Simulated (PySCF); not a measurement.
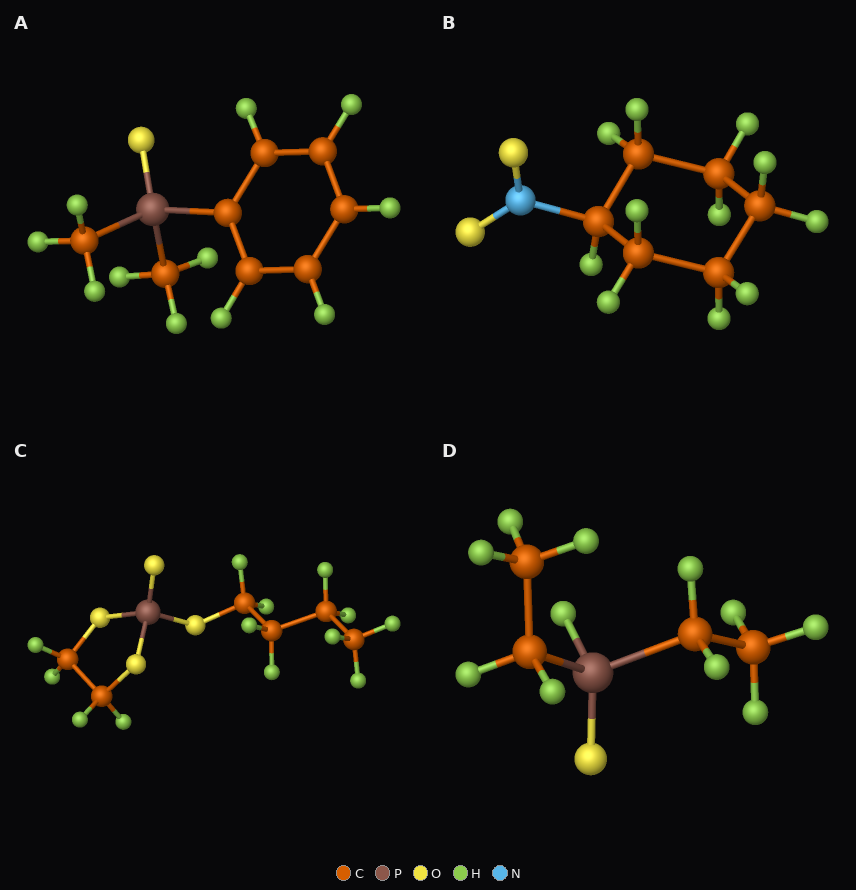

Simulated data, not a measurement (program: PySCF).

**Match each picture to its SMILES.**
(1) CC[PH](=O)CC
(2) O=[N+]([O-])C1CCCCC1
(3) CP(C)(=O)c1ccccc1
(4) CCCCOP1(=O)OCCO1

A is (3), B is (2), C is (4), D is (1).

Time and hardware: 4 timed runs behind this (inputs of 17 to 24 atoms) took 1.9 to 5.9 min of wall time each, on one thread of Arm Neoverse V1 or Arm Neoverse V2. The hosts were shared, so the times are rough.
